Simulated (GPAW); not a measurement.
# Deformation density of MgPd

MgPd, cubic, space group Pm3̄m (No. 221), a = 3.193 Å. Plotted is the density by PBE in GPAW (a 450 eV cutoff and 7 × 7 × 7 k-points) minus the superposed densities of free spherical atoms, in a plane that holds the shortest Pd–Mg distance. The geometry is the one relaxed with PBE. Red marks more electrons than in the free atoms, blue fewer; grey discs hide the 0.65 Å about each nucleus in or near the plane. Values under −0.11 e/Å³, found near nuclei, share the last colour.

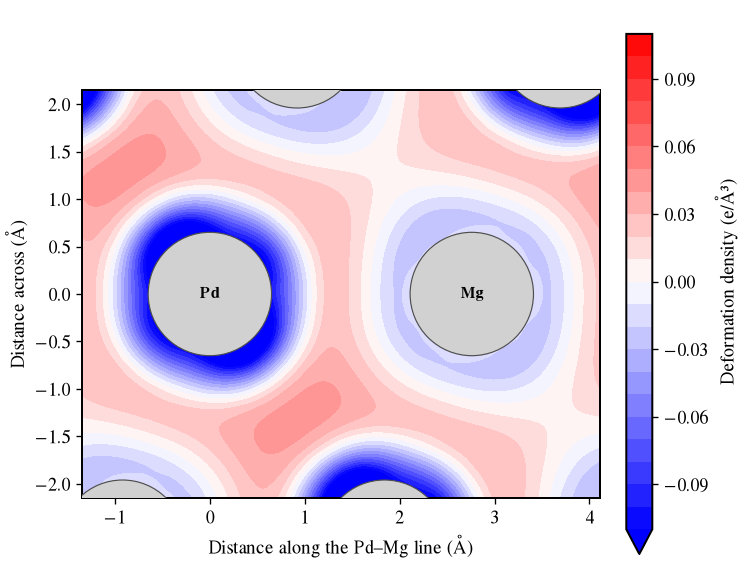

Pd and Mg are 2.77 Å apart, and the deformation density between them is highest about halfway, at 0.028 e/Å³. There is no strong ridge between the nuclei, as is usual for metals, whose bonding electrons are spread over the whole crystal. In the whole cell, more than half an ångström from the nuclei, the deformation density runs from −0.251 to 0.047 e/Å³. The structure is taken as given: this run doesn't tell whether it is the form that the compound takes at room conditions.

Values given without a source come from calculations.

Cost of the run (GPAW, SCF and density, PBE, MgPd, 2 atoms, k-mesh 7×7×7, cutoff 450 eV): 11 s of wall time on 1 thread of Intel Xeon at 2.80GHz (Skylake/Cascade Lake), shared host.
